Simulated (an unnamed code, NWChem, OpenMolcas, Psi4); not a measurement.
# Errors in the atomisation enthalpy at 298 K

10 molecules with nitrogen; the atomisation enthalpy at 298 K in kJ/mol, computed less measured. Shapes, held fixed at every level: PBE0-D4/def2-TZVP. Flexible molecules stand in one conformer, not always the lowest. Thermal terms are harmonic and unscaled (PBE0-D4/def2-TZVP); the spin-orbit lowering of the free atoms is taken from their spectra. Programs: unnamed code, NWChem 7.3.0, OpenMolcas 26.06, Psi4 1.11. A level may come from different programs for different species; with the same settings they agree closely. Measured values: Active Thermochemical Tables, CRC Handbook of Chemistry and Physics, NIST-JANAF tables.

Levels: A = HF/STO-3G; B = SPW92/def2-TZVPP; C = PBE-D4/def2-TZVPP; D = MP2/def2-TZVPP; E = CCSD(T)/CBS estimate.

```json
{"molecule": "N2H (dinitrogen monohydride)", "from tabulated heats": "913", "A": "-725", "B": "+227", "C": "+94", "D": "-59", "E": "-7"}
{"molecule": "NH3 (SMILES N)", "from tabulated heats": "1172", "A": "-368", "B": "+158", "C": "+13", "D": "-43", "E": "+3"}
{"molecule": "CH3N (methanimine)", "from tabulated heats": "1755", "A": "-514", "B": "+269", "C": "+55", "D": "-39", "E": "-3"}
{"molecule": "C2F3N (SMILES N#CC(F)(F)F)", "from tabulated heats": "2640", "A": "-1236", "B": "+624", "C": "+177", "D": "+66", "E": "-11"}
{"molecule": "C2H3N (isocyanomethane)", "from tabulated heats": "2397", "A": "-610", "B": "+359", "C": "+70", "D": "-39", "E": "-23"}
{"molecule": "C2H3N (acetonitrile)", "from tabulated heats": "2486", "A": "-598", "B": "+373", "C": "+85", "D": "-15", "E": "-11"}
{"molecule": "CH5N (methylamine)", "from tabulated heats": "2300", "A": "-388", "B": "+325", "C": "+39", "D": "-60", "E": "0"}
{"molecule": "C3H5N (propanenitrile)", "from tabulated heats": "3661", "A": "-657", "B": "+531", "C": "+103", "D": "-33", "E": "-17"}
{"molecule": "CH6N2 (methylhydrazine)", "from tabulated heats": "2875", "A": "-717", "B": "+485", "C": "+82", "D": "-83", "E": "-3"}
{"molecule": "C4H11N (SMILES CC(C)(C)N)", "from tabulated heats": "5859", "A": "-575", "B": "+821", "C": "+99", "D": "-99", "E": "-6"}
```

Question: Which level does best on this set, which worst, and which err to one side?

Answer: 
```csv
level,kind,mean error,mean absolute error,worst case
HF/STO-3G,Hartree–Fock,-638.8,638.8,C2F3N
SPW92/def2-TZVPP,LDA,+417.2,417.2,C4H11N
PBE-D4/def2-TZVPP,GGA,+81.7,81.7,C2F3N
MP2/def2-TZVPP,perturbation theory,-40.4,53.6,C4H11N
CCSD(T)/CBS estimate,coupled cluster or CI,-7.8,8.4,C2H3N (isocyanomethane)
```

On this set CCSD(T)/CBS estimate has the smallest mean absolute error and HF/STO-3G the largest. HF/STO-3G is too low in 10 of 10; SPW92/def2-TZVPP is too high in 10 of 10; PBE-D4/def2-TZVPP is too high in 10 of 10; MP2/def2-TZVPP is too low in 9 of 10; CCSD(T)/CBS estimate is too low in 8 of 10. The heats of C2F3N (cyanotrifluoromethane) come from older tables and can be uncertain by 10 kJ/mol or more. Heats of the atoms come from ATcT where it has them. The levels differ in basis as well as in method. The tabulated value of C2H3N (isocyanomethane) is in doubt (older tables, estimates, or at odds with other calculations) and kept here. Over the 9 molecules whose values aren't doubted the mean absolute errors are A 642.0; B 423.7; C 83.0; D 55.2; E 6.8. For SPW92/def2-TZVPP the error tends to grow with the atomisation enthalpy. Hartree–Fock lacks correlation and underbinds. Correlated wave functions converge slowly with the basis. T1 is large for N2H (0.040), so single-reference values are less sure there. Spin contamination: N2H (⟨S²⟩ up to 0.92). Open shells run unrestricted. The CBS estimate extrapolates MP2 from def2-TZVPP and def2-QZVPP and adds CCSD(T) − MP2 in the triple-zeta set, cores frozen. The set is small.

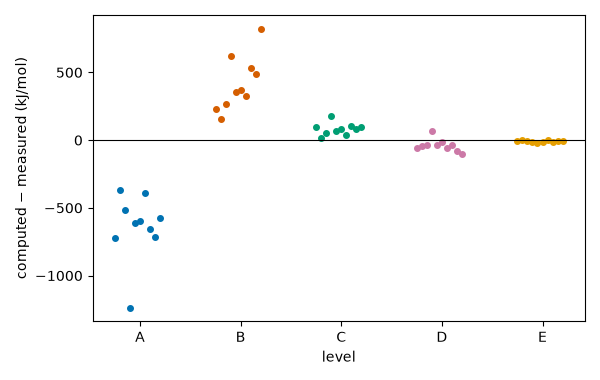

Errors of each level, one point a molecule.

Run times: 119 timed runs behind this, on 1 to 4 threads of various AMD EPYC, Arm Neoverse and Intel Xeon processors (where recorded). Among them: PBE-D4/def2-TZVPP single point in the unnamed code (10 runs, 3 to 16 atoms), 0.45 to 4.4 s each on 2 to 4 threads; CCSD(T)/def2-TZVPP single point in the unnamed code (10 runs, 3 to 16 atoms), 1.6 s to 10 min each on 2 to 4 threads; PBE0-D4/def2-TZVP vibrational analysis in the unnamed code (10 runs, 3 to 16 atoms), 7 s to 5.1 min each on 2 to 4 threads; CCSD(T)/def2-QZVPP single point in the unnamed code (5 runs, 3 to 6 atoms), 10 to 38 s each on 2 to 4 threads. Some hosts were shared, so the times are rough. The unnamed code was a development build.
